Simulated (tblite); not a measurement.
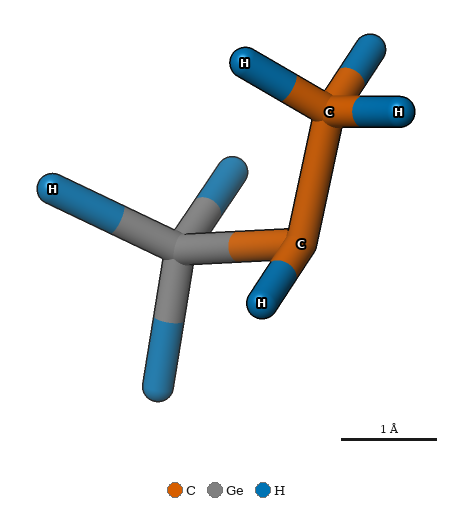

Fig. 1: The input geometry (stick view, seen at a tilt). Sticks mark near contacts. Bond lengths as drawn: C–C 1.50 Å, C–Ge 1.99 Å, C–H 1.09 to 1.13 Å and Ge–H 1.52 to 1.55 Å.

## C2H7Ge: geometry relaxation

The run: geometry relaxation of C2H7Ge, multiplicity 2, SMILES C[CH][GeH3]. Method and program: GFN2-xTB geometry optimisation, gas phase (tblite 0.8.0).

**Input file**
```
{"job": {"kind": "relax", "xc": "GFN2-xTB", "basis": "xTB"}, "charge": 0, "multiplicity": 2}
C     -1.275700     0.625100    -0.169200
C     -0.413200    -0.596200    -0.144800
Ge     1.502900    -0.208300     0.225900
H     -1.266800     1.199300     0.767700
H     -0.982300     1.326700    -0.944300
H     -2.355000     0.365800    -0.367000
H     -0.453700    -1.153000    -1.084500
H      2.052100     0.728000    -0.879800
H      1.641600     0.521500     1.573300
H      2.316200    -1.495400     0.267700
```

The first line tells a small driver script what to run in tblite; the rest is the geometry in Å.

Hardware: 1 CPU thread, shared host.

Launch command:
```bash
OMP_NUM_THREADS=1 python <driver script> task.json out
```

**Output**
```
step      E/eV     max force
  0    -263.03135    1.805
  1    -263.12001    1.382
  2    -263.19913    0.948
  3    -263.23768    0.718
  4    -263.25946    0.380
  5    -263.26958    0.440
  6    -263.28462    0.409
  7    -263.30087    0.511
  8    -263.31870    0.440
  9    -263.33108    0.342
 10    -263.33938    0.272
 11    -263.34547    0.281
 12    -263.35145    0.321
 13    -263.35738    0.248
 14    -263.36174    0.181
 15    -263.36420    0.133
 16    -263.36645    0.160
 17    -263.36834    0.128
 18    -263.36964    0.107
 19    -263.37031    0.074
 20    -263.37080    0.061
 21    -263.37123    0.070
 22    -263.37170    0.063
 23    -263.37198    0.048
 24    -263.37219    0.036
 25    -263.37241    0.053
 26    -263.37262    0.050
 27    -263.37274    0.035
 28    -263.37283    0.036
 29    -263.37294    0.038
 30    -263.37315    0.062
 31    -263.37350    0.088
 32    -263.37392    0.083
 33    -263.37426    0.048
 34    -263.37453    0.047
 35    -263.37484    0.064
 36    -263.37533    0.093
 37    -263.37599    0.098
 38    -263.37654    0.060
 39    -263.37689    0.057
 40    -263.37715    0.049
 41    -263.37750    0.077
 42    -263.37792    0.074
 43    -263.37826    0.044
 44    -263.37848    0.047
 45    -263.37871    0.062
 46    -263.37910    0.115
 47    -263.37986    0.167
 48    -263.38099    0.182
 49    -263.38258    0.111
 50    -263.38384    0.089
 51    -263.38476    0.108
 52    -263.38553    0.151
 53    -263.38668    0.136
 54    -263.38772    0.088
 55    -263.38878    0.112
 56    -263.38944    0.088
 57    -263.39048    0.127
 58    -263.39133    0.069
 59    -263.39175    0.046
 60    -263.39189    0.028
 61    -263.39202    0.029
 62    -263.39211    0.023
 63    -263.39219    0.022
 64    -263.39224    0.018
 65    -263.39228    0.013
 66    -263.39231    0.016
 67    -263.39234    0.011
 68    -263.39235    0.009
```

**Trajectory as extended XYZ (Å, eV, eV/Å), 10 of the 69 frames kept, from step=0 to step=68**
```
10
Properties=species:S:1:pos:R:3:forces:R:3 step=0 energy=-263.03135
C    -1.2757    0.6251   -0.1692   -1.3830  -0.4080   0.4690
C    -0.4132   -0.5962   -0.1448    1.1720   1.1580  -0.7380
Ge    1.5029   -0.2083    0.2259   -0.4720  -0.0860   0.3620
H    -1.2668    1.1993    0.7677    0.2100  -0.3380  -0.0910
H    -0.9823    1.3267   -0.9443    0.1410  -0.0140  -0.2990
H    -2.3550    0.3658   -0.3670    0.9170   0.1260   0.0740
H    -0.4537   -1.1530   -1.0845   -0.4420  -0.2420   0.3470
H     2.0521    0.7280   -0.8798   -0.0850  -0.3440   0.4150
H     1.6416    0.5215    1.5733    0.0580  -0.2260  -0.4890
H     2.3162   -1.4954    0.2677   -0.1150   0.3740  -0.0490
10
Properties=species:S:1:pos:R:3:forces:R:3 step=8 energy=-263.31870
C    -1.2904    0.6534   -0.1906   -0.1450  -0.1990   0.0280
C    -0.3237   -0.4695   -0.2893    0.0650   0.0690  -0.0110
Ge    1.4999   -0.1987    0.2354   -0.2660  -0.0600   0.1310
H    -1.2301    1.1415    0.7926    0.0310  -0.0450  -0.3390
H    -1.0513    1.3964   -0.9678   -0.1720  -0.0110   0.2300
H    -2.3152    0.3004   -0.3573    0.1740   0.1740   0.0250
H    -0.5706   -1.2533   -0.9970    0.0230   0.0500   0.1810
H     2.1104    0.6830   -0.7860    0.3080   0.2570  -0.1810
H     1.6486    0.5119    1.5483   -0.0770  -0.0740  -0.0870
H     2.2884   -1.4516    0.2565    0.0600  -0.1610   0.0240
10
Properties=species:S:1:pos:R:3:forces:R:3 step=15 energy=-263.36420
C    -1.3012    0.6475   -0.2148   -0.0690   0.0600   0.0480
C    -0.2937   -0.4252   -0.3669   -0.0370   0.0310   0.0490
Ge    1.5174   -0.1906    0.1989   -0.0590   0.0190  -0.0130
H    -1.2009    1.1232    0.7622   -0.0680  -0.0130   0.0660
H    -1.1472    1.4545   -0.9375    0.0510  -0.0180  -0.1210
H    -2.3206    0.2834   -0.3506    0.0750  -0.0010   0.0650
H    -0.6136   -1.3112   -0.8905    0.0810  -0.0500  -0.0100
H     2.2436    0.7160   -0.7477    0.1020   0.0400  -0.0330
H     1.6108    0.4897    1.5322   -0.0570  -0.0350  -0.0260
H     2.2714   -1.4739    0.2597   -0.0200  -0.0330  -0.0230
10
Properties=species:S:1:pos:R:3:forces:R:3 step=23 energy=-263.37198
C    -1.3049    0.6516   -0.2102   -0.0430   0.0010   0.0210
C    -0.2934   -0.4189   -0.3580   -0.0120   0.0090  -0.0010
Ge    1.5216   -0.1801    0.1813    0.0070   0.0100   0.0070
H    -1.2187    1.1313    0.7666    0.0340   0.0280   0.0030
H    -1.1483    1.4427   -0.9522   -0.0030  -0.0130  -0.0100
H    -2.3208    0.2806   -0.3322   -0.0060  -0.0300  -0.0200
H    -0.5960   -1.3151   -0.8765    0.0020   0.0080  -0.0110
H     2.2917    0.7224   -0.7423    0.0100  -0.0030   0.0060
H     1.5845    0.4765    1.5234    0.0090   0.0180   0.0260
H     2.2504   -1.4777    0.2451    0.0020  -0.0290  -0.0210
10
Properties=species:S:1:pos:R:3:forces:R:3 step=30 energy=-263.37315
C    -1.3090    0.6509   -0.2075   -0.0370  -0.0010   0.0030
C    -0.2931   -0.4144   -0.3517   -0.0030  -0.0370  -0.0200
Ge    1.5220   -0.1791    0.1876    0.0430   0.0310  -0.0330
H    -1.2158    1.1439    0.7622   -0.0080   0.0080  -0.0040
H    -1.1573    1.4317   -0.9601   -0.0150   0.0200  -0.0290
H    -2.3225    0.2701   -0.3277    0.0170   0.0070   0.0270
H    -0.5911   -1.3061   -0.8820    0.0160   0.0160   0.0000
H     2.3030    0.7207   -0.7363   -0.0280  -0.0230   0.0330
H     1.5884    0.4798    1.5298    0.0150  -0.0120   0.0110
H     2.2414   -1.4841    0.2306   -0.0010  -0.0090   0.0130
10
Properties=species:S:1:pos:R:3:forces:R:3 step=38 energy=-263.37654
C    -1.3263    0.6549   -0.2127    0.0440   0.0100   0.0070
C    -0.2840   -0.3874   -0.3536    0.0060   0.0100   0.0100
Ge    1.5320   -0.1774    0.2019   -0.0180  -0.0340   0.0370
H    -1.2110    1.2030    0.7233    0.0320  -0.0110   0.0160
H    -1.2381    1.3998   -1.0131   -0.0410  -0.0410  -0.0140
H    -2.3296    0.2330   -0.2613    0.0080   0.0110  -0.0170
H    -0.5529   -1.2712   -0.9131   -0.0250   0.0240  -0.0040
H     2.3311    0.7182   -0.7003    0.0200   0.0180  -0.0330
H     1.6351    0.4491    1.5591   -0.0300  -0.0260  -0.0120
H     2.2098   -1.5085    0.2148    0.0030   0.0390   0.0090
10
Properties=species:S:1:pos:R:3:forces:R:3 step=45 energy=-263.37871
C    -1.3296    0.6593   -0.2127    0.0150  -0.0080  -0.0020
C    -0.2772   -0.3710   -0.3561    0.0070   0.0080  -0.0110
Ge    1.5371   -0.1745    0.2096   -0.0200  -0.0480   0.0340
H    -1.1910    1.2412    0.6986    0.0160   0.0130  -0.0150
H    -1.3006    1.3653   -1.0509    0.0170   0.0090   0.0020
H    -2.3235    0.2133   -0.2145   -0.0260  -0.0040   0.0410
H    -0.5428   -1.2399   -0.9394    0.0050  -0.0110  -0.0160
H     2.3498    0.7167   -0.6873    0.0050   0.0170   0.0090
H     1.6442    0.4149    1.5823   -0.0360   0.0220  -0.0300
H     2.1996   -1.5117    0.2155    0.0180   0.0030  -0.0130
10
Properties=species:S:1:pos:R:3:forces:R:3 step=53 energy=-263.38668
C    -1.3173    0.6658   -0.2098   -0.0530  -0.0180  -0.0080
C    -0.2670   -0.3590   -0.4002    0.0020  -0.0040   0.0390
Ge    1.5295   -0.2014    0.2247    0.0260   0.1110  -0.0750
H    -1.0933    1.3259    0.6286    0.0290  -0.0330  -0.0480
H    -1.4142    1.2876   -1.1078    0.0070   0.0160   0.0220
H    -2.2956    0.2022   -0.0552    0.0470   0.0230   0.0260
H    -0.5400   -1.1961   -1.0233    0.0000  -0.0380  -0.0420
H     2.3674    0.7191   -0.6273   -0.0330  -0.0030   0.0390
H     1.5621    0.3832    1.5996    0.0080   0.0040   0.0290
H     2.2345   -1.5137    0.2158   -0.0330  -0.0570   0.0190
10
Properties=species:S:1:pos:R:3:forces:R:3 step=60 energy=-263.39189
C    -1.3121    0.6668   -0.2159    0.0050   0.0070  -0.0120
C    -0.2571   -0.3460   -0.4424    0.0050   0.0140  -0.0140
Ge    1.5249   -0.2006    0.2289   -0.0030   0.0030  -0.0080
H    -1.0061    1.3969    0.5316   -0.0040  -0.0110   0.0000
H    -1.5438    1.2046   -1.1422    0.0090  -0.0090   0.0040
H    -2.2477    0.1990    0.1031    0.0190  -0.0060   0.0060
H    -0.5200   -1.1615   -1.1013    0.0060   0.0130   0.0190
H     2.3988    0.7376   -0.5579   -0.0200   0.0080  -0.0130
H     1.5188    0.3417    1.6223   -0.0090   0.0080   0.0220
H     2.2103   -1.5250    0.2187   -0.0090  -0.0260  -0.0030
10
Properties=species:S:1:pos:R:3:forces:R:3 step=68 energy=-263.39235
C    -1.3093    0.6678   -0.2174    0.0020   0.0060  -0.0020
C    -0.2516   -0.3401   -0.4496   -0.0040   0.0010   0.0020
Ge    1.5256   -0.2009    0.2319   -0.0070   0.0000  -0.0050
H    -0.9999    1.4035    0.5229    0.0000  -0.0020  -0.0050
H    -1.5551    1.1964   -1.1449   -0.0010   0.0000   0.0050
H    -2.2367    0.1952    0.1175    0.0030  -0.0040  -0.0020
H    -0.5161   -1.1575   -1.1047    0.0050   0.0040   0.0060
H     2.3943    0.7415   -0.5558   -0.0010  -0.0030   0.0030
H     1.5131    0.3387    1.6278    0.0000  -0.0010   0.0000
H     2.2016   -1.5312    0.2173    0.0030   0.0000  -0.0010
```

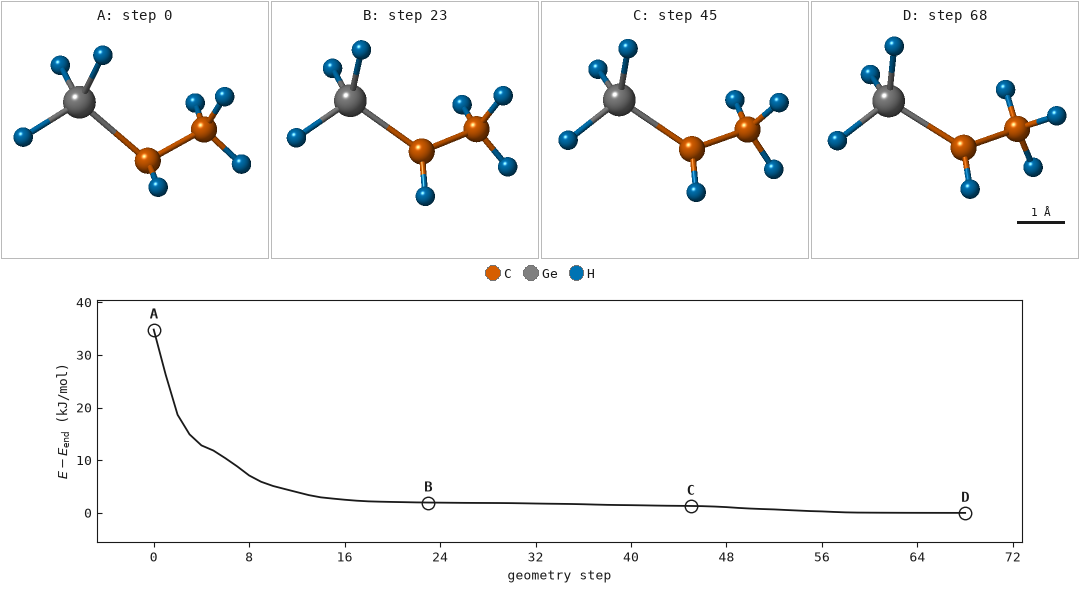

Fig. 2: Frames of the relaxation (ball-and-stick view, seen at a tilt) above the curves, on which the letters mark them (steps are counted from 0).

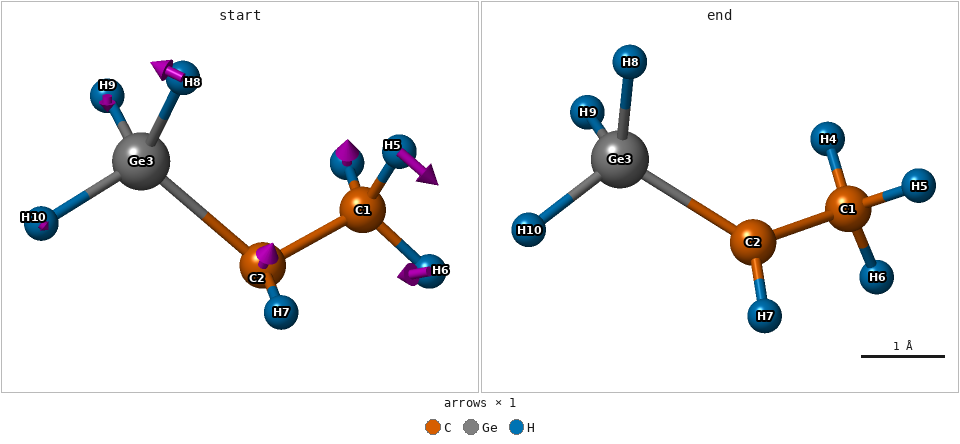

Fig. 3: Before (left) and after (right) the relaxation, at one scale (ball-and-stick view, seen at a tilt). The pink arrows give the displacements, at true length. The energy falls by 34.8 kJ/mol in 68 geometry steps. Largest force component: 1.4 eV/Å at the start, 0.007 eV/Å at the end. The largest move after the best rigid fit is that of H5, 0.63 Å. Largest moves by element: H 0.63 Å, C 0.42 Å, Ge 0.03 Å. Among the contacts that change: C2–Ge3 1.990 → 1.908 Å, Ge3–H8 1.549 → 1.504 Å, Ge3–H9 1.539 → 1.497 Å, C1–H6 1.127 → 1.093 Å. Among the angles that change: Ge3–C2–H7 107.2° → 120.0°, C1–C2–Ge3 113.5° → 124.1°, C2–Ge3–H8 109.0° → 113.4°. (Atoms are counted from 1 in the order of the input.)

**Summary**

| quantity | value |
| --- | --- |
| outcome | converged |
| total energy | −263.3923 eV |
| peak memory | 0.49 GiB |

The GFN2-xTB geometry optimisation behind this (10 atoms in its input) took 0.19 s (wall time) on one thread of Arm Neoverse V2. The machine was shared, so the time is rough.
